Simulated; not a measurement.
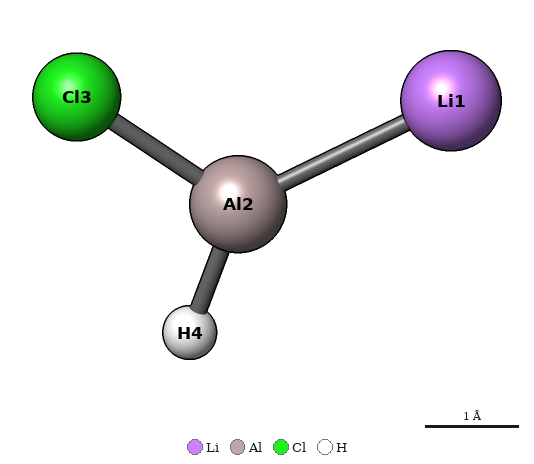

The view is orthographic, and the bar gives the scale. The geometry was computed by an optimisation with PBE0-D4/def2-TZVP. No frequency run is at hand to confirm it as a minimum.

Give an XYZ file in the frame of the picture: x to the right, y up, z towards the viewer, origin at the mean of the atomic positions.

```xyz
4
AlClHLi
Li   2.30   0.90   0.41
Al  -0.01  -0.22  -0.10
Cl  -1.76   0.94   0.40
H   -0.53  -1.62  -0.72
```

Run time: the PBE0-D4/def2-TZVP relaxation behind this (4 atoms in its input) took 6.5 s of wall time on 2 threads of Arm Neoverse V2. The host was shared, and the program was a development build.
